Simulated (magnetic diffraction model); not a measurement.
# Magnetic line strength and moment in KNdTa₂O₇

A calculated neutron powder pattern of KNdTa₂O₇ (space group Amm2, No. 38), with a = 3.899 Å, b = 3.921 Å and c = 22.620 Å, at a wavelength of 2.41 Å. The crystal is hypothetical, and its magnetic structure is assumed: ferromagnetic order, moments of 1.8 μ_B on Nd along [1 0 1]. The right-hand plot follows the strongest magnetic line shown, 0 1 1 at 36.3°, as the moment is made smaller. The grey line is a parabola through the largest moment.

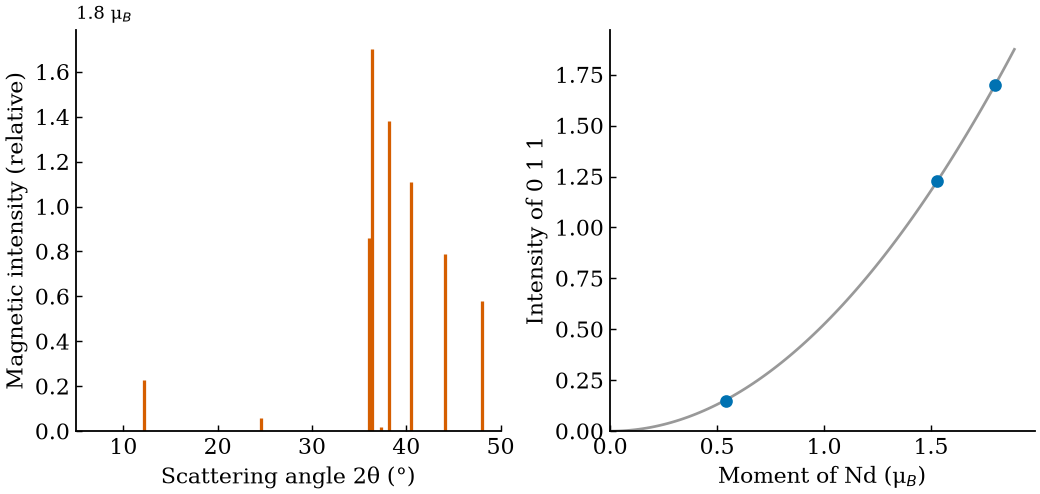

Magnetic intensity goes with the square of the moment: from 1.8 to 0.54 μ_B the moment falls to 30 % and the line to 9 %. Small moments are therefore hard to see with neutrons.
